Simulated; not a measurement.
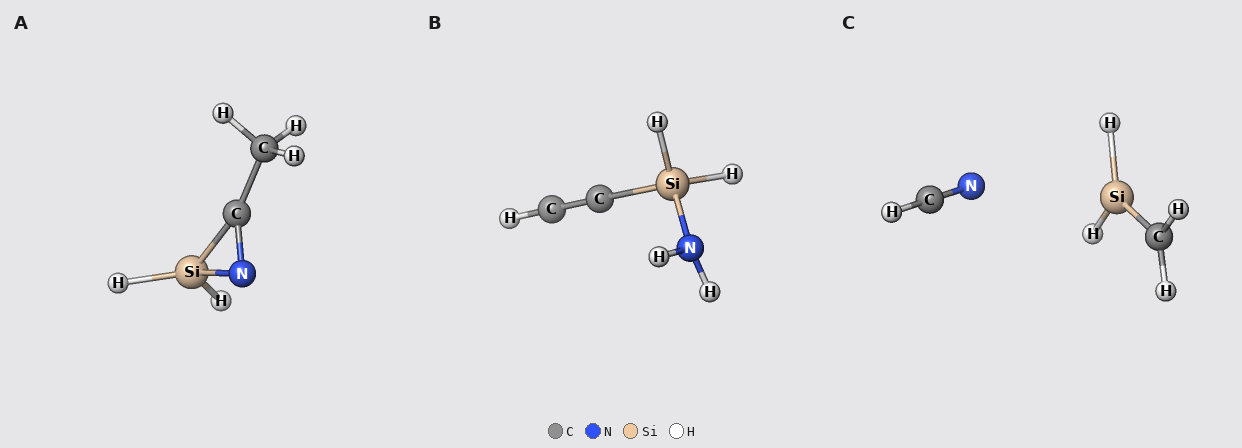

3 stationary structures of one formula. Geometries: PBE0-D4/def2-TZVP. Electronic energies: ωB97M-V/def2-TZVPP, without zero-point energy. No frequency run is at hand to confirm each as a minimum. Each is one conformer, not always the lowest.

Rank them by energy, lowest first.

B is lowest; A lies 60.7 kJ/mol above it, C lies 183.4 kJ/mol above it.

Run times: 3 timed runs behind this (wB97M-V/def2-TZVPP; inputs of 9 atoms) took 8 to 11 s of wall time each, on 2 threads of Arm Neoverse V1 or Arm Neoverse V2. The hosts were shared, so the times are rough. The program was a development build.
